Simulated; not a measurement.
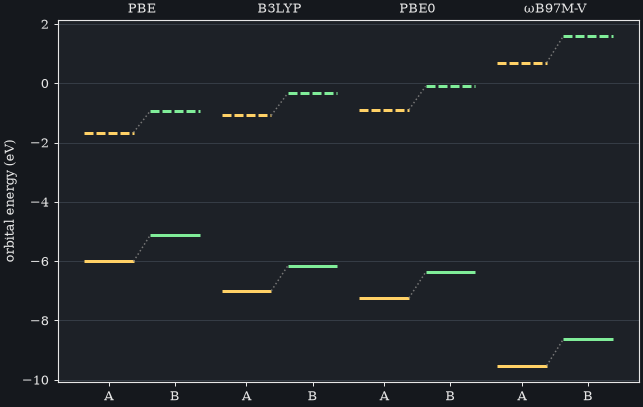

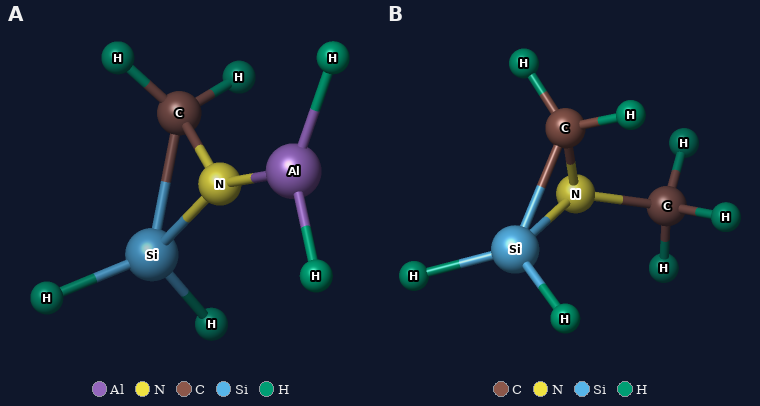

One change: A, CH₆AlNSi (SMILES [AlH2][N]1C[SiH2]1), becomes B, C₂H₇NSi (SMILES CN1C[SiH2]1). AlH₂ on N is replaced by CH₃. HOMO (solid) and LUMO (dashed) computed in def2-TZVPP at PBE0-D4/def2-TZVP geometries, both minima by their frequencies, gas phase. Empty levels above zero depend strongly on the basis.

> What does the change do to HOMO and LUMO?

PBE: the HOMO rises by 0.88 eV, the LUMO rises by 0.72 eV, and the separation goes from 4.34 to 4.19 eV. B3LYP: the HOMO rises by 0.84 eV, the LUMO rises by 0.75 eV, and the separation goes from 5.92 to 5.82 eV. PBE0: the HOMO rises by 0.86 eV, the LUMO rises by 0.79 eV, and the separation goes from 6.35 to 6.27 eV. ωB97M-V: the HOMO rises by 0.88 eV, the LUMO rises by 0.89 eV, and the separation goes from 10.21 to 10.22 eV.

> Do the functionals agree on the effect?

They agree on the direction for both levels; the HOMO shift lies between 0.84 and 0.88 eV and the LUMO shift between 0.72 and 0.89 eV, while the separations themselves differ by up to 6.0 eV between functionals.
